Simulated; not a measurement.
# How bonds meet in 63SiO₂–14B₂O₃–11Na₂O–11CaO (mol %) glass

A 63SiO₂–14B₂O₃–11Na₂O–11CaO (mol %) glass at 2.49 g/cm³. 111 atoms were held at 3000 K as a melt, then quenched to 300 K at 300 K/ps, with Guillot and Sator's pair potential (2007) with the boron terms of Wang and co-workers (2018); the structure is a snapshot at 300 K.

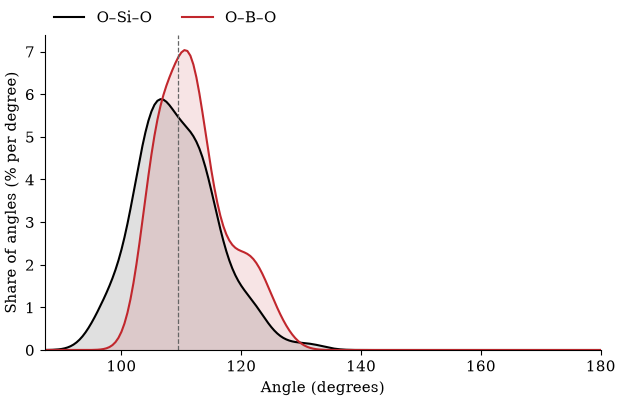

The O–Si–O angles average 109.2° with a standard deviation of 6.5°; every Si atom has four neighbours, and a regular tetrahedron has 109.5° (dashed). The O–B–O angles average 112.0° with a standard deviation of 5.7°; 6 of the 10 B atoms have four neighbours and 4 three, counted to 2.0 Å. The curves are smoothed by 2.5°.

Unless a measurement is named, the values are calculated.

Cost of the run (SCF, PBE, Na8Ca4Si22B10O67, 111 atoms, k-mesh 1×1×1, cutoff 420 eV): 11 s of wall time on 4 threads of Intel Xeon Platinum 8375C at 2.90GHz (Ice Lake), shared host.
